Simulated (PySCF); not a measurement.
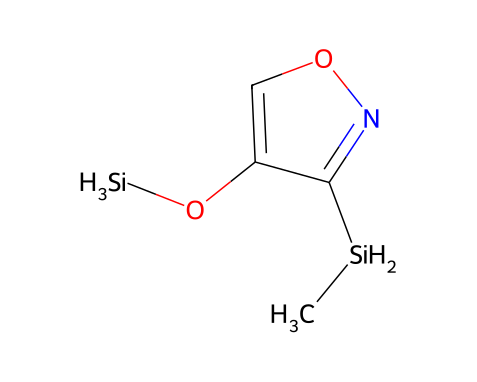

The computed structure is the end point of a GFN2-xTB optimisation. No frequency run is at hand to confirm it as a minimum. Level of theory: PBE0/pcSseg-1, gas phase (PySCF 2.14.0).

Computed properties:

The species is C₄H₉NO₂Si₂ (`C[SiH2]c1nocc1O[SiH3]`).
- dipole moment: 2.81 D
- HOMO energy (Kohn–Sham orbital): −7.10 eV
- LUMO energy (Kohn–Sham orbital): −0.49 eV
- HOMO–LUMO gap: 6.61 eV

The geometry is semi-empirical. Around Si such bond lengths and angles can be off by a tenth of an ångström or more and by several degrees, and values that hang on the shape move with them.

The PBE0/pcSseg-1 NMR shielding run behind this (18 atoms in its input) took 77 s of wall time on one thread of Arm Neoverse N1, with a peak memory of 0.95 GiB. The host was shared with other jobs.
